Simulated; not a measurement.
**C₂H₆BeGe: density, localisation and related maps**

```csv
atom,x (Å),y (Å),z (Å)
C,0.8616,0.5298,-1.8623
C,-0.0449,1.9196,0.6719
Be,1.3864,1.6981,1.5037
Ge,0.1894,2.3684,-1.2810
H,0.6829,0.3466,-2.9408
H,1.9676,0.5370,-1.7160
H,0.4512,-0.3128,-1.2683
H,2.5550,1.5143,2.1197
H,-0.6680,2.6991,1.1629
H,-0.5603,0.9305,0.7405
```

Geometry: BLYP-D3(BJ)/def2-SVP.

These are results of isolated molecule in a Gaussian basis; Kohn-Sham density functional theory, functional PBE0, not measurements.

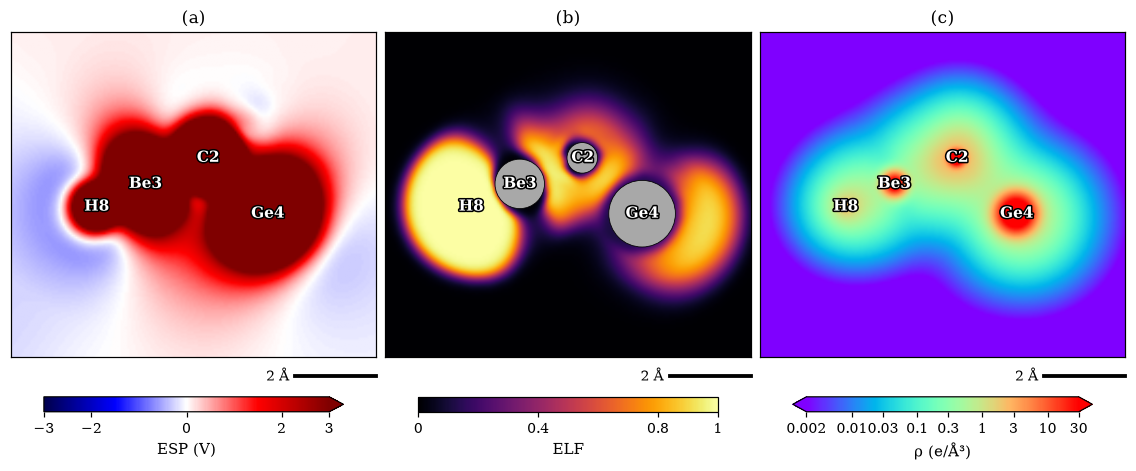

Figure 1. (a) electrostatic potential; (b) electron localisation function; (c) electron density on the plane of atoms Be3, C2 and Ge4. Grey discs cover the atomic cores in the ELF map.

**What do the fields say about this system?**

The section cuts through C, Be, Ge and H sites. C–Be (1.67 Å): ρ is about 0.96 e/Å³ halfway; the ELF peaks at about 0.95 between the atoms; a polar covalent bond. C–Ge (2.02 Å): ρ at the midpoint is about 0.76 e/Å³; the ELF peaks at about 0.90 in the valence shell of C, 0.8 Å from its nucleus, and is about 0.65 at the midpoint. Be–H (1.33 Å): ρ is about 0.67 e/Å³ halfway; the ELF climbs to about 1 towards the hydrogen. Outside the dense part of the molecule the potential is most negative (−0.6 V) near H8.

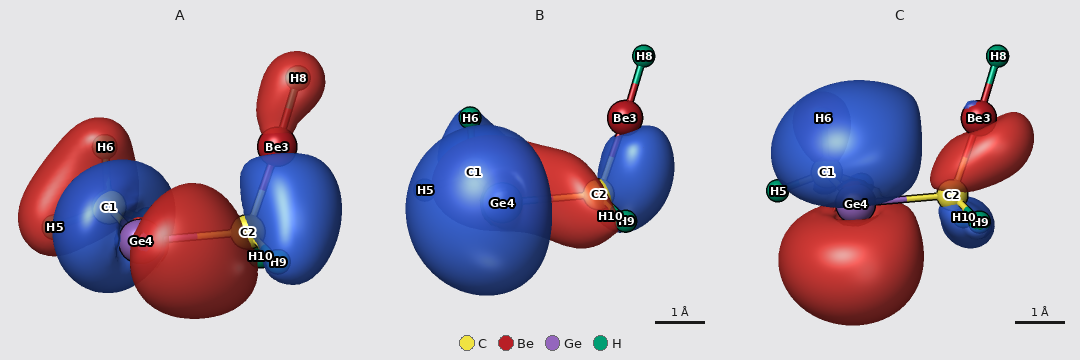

Figure 2. Three frontier orbitals at ±0.08 Å⁻³ᐟ² (blue and red are the two phases), in no order.

**Order the three orbitals by energy and name them.**

A is the HOMO−1 (−7.95 eV). By Hirshfeld shares it lies mainly on C2 (about 25 %), Ge4 (about 25 %), C1 (about 25 %) and Be3 (about 5 %). B is the HOMO (−6.16 eV). By Hirshfeld shares it lies mainly on Ge4 (about 65 %), C2 (about 15 %) and C1 (about 15 %). C is the LUMO (−2.21 eV). Its weight (Hirshfeld) is mainly on Ge4 (about 75 %), Be3 (about 5 %) and C2 (about 5 %).

**What is the HOMO–LUMO gap?**

3.95 eV between the orbital energies.

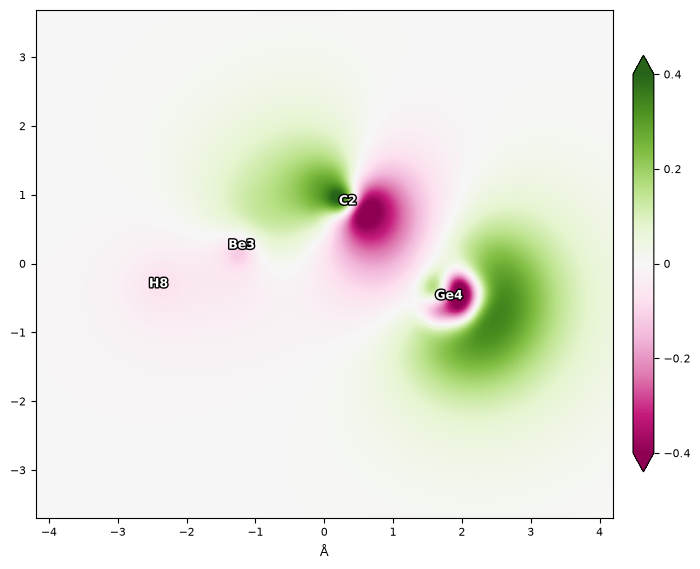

Figure 3. The HOMO on the plane of atoms Be3, C2 and Ge4 (values in Å⁻³ᐟ²; the overall sign is arbitrary).

**Describe this orbital and give its energy.**

By Hirshfeld shares it lies mainly on Ge4 (about 65 %), C2 (about 15 %) and C1 (about 15 %). Its energy is −6.16 eV.

The run behind this (10 atoms in its input) needed 8.4 s of wall time on 2 threads of Arm Neoverse V1. Command: `dft run input.yaml --threads 2 --pin off --max-ram 4350MiB --events-out events.jsonl --progress --plain --runs-dir runs`. The host was shared with other jobs. The program was a development build.
